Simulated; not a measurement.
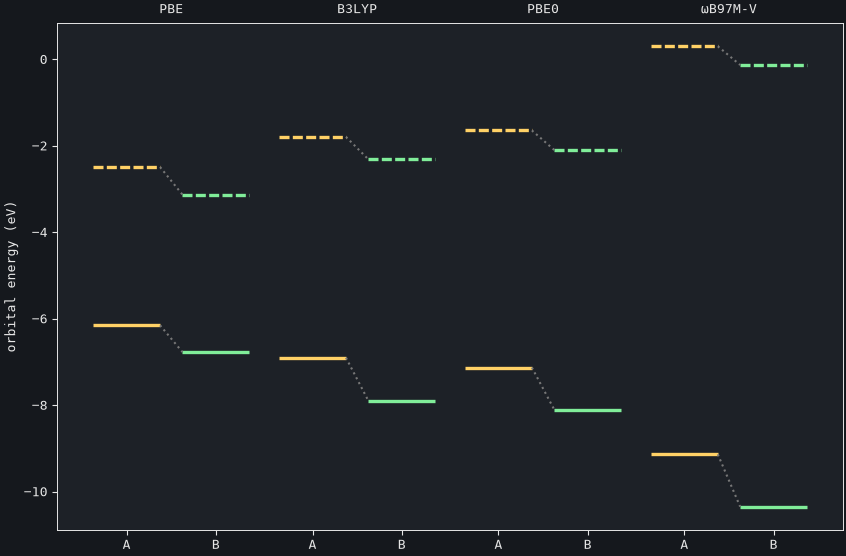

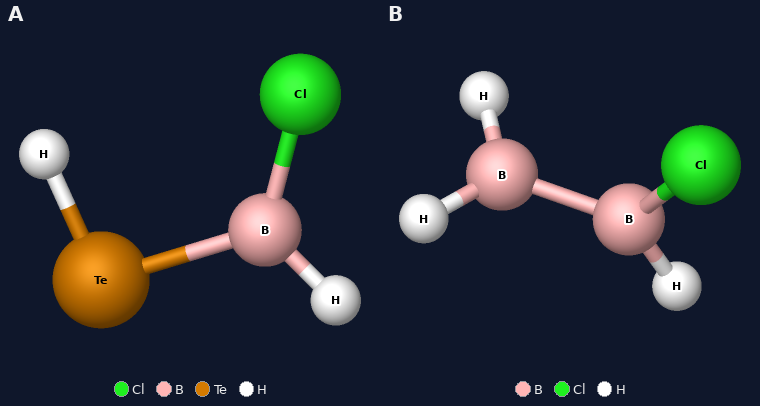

One change: A, BH₂TeCl (SMILES ClB[TeH]), becomes B, B₂H₃Cl (SMILES BBCl). TeH on B is replaced by BH₂. HOMO (solid) and LUMO (dashed) computed in def2-TZVPP at PBE0-D4/def2-TZVP geometries, both minima by their frequencies, gas phase. Empty levels above zero depend strongly on the basis.

> What does the change do to HOMO and LUMO?

PBE: the HOMO falls by 0.62 eV, the LUMO falls by 0.64 eV, and the separation goes from 3.66 to 3.64 eV. B3LYP: the HOMO falls by 0.99 eV, the LUMO falls by 0.52 eV, and the separation goes from 5.11 to 5.58 eV. PBE0: the HOMO falls by 0.97 eV, the LUMO falls by 0.45 eV, and the separation goes from 5.48 to 6.01 eV. ωB97M-V: the HOMO falls by 1.21 eV, the LUMO falls by 0.43 eV, and the separation goes from 9.44 to 10.22 eV.

> Do the functionals agree on the effect?

They agree on the direction for both levels; the HOMO shift lies between −1.21 and −0.62 eV and the LUMO shift between −0.64 and −0.43 eV, while the separations themselves differ by up to 6.6 eV between functionals.

Note: core potentials past krypton; spin-orbit coupling is left out, and with Te it can shift these values.
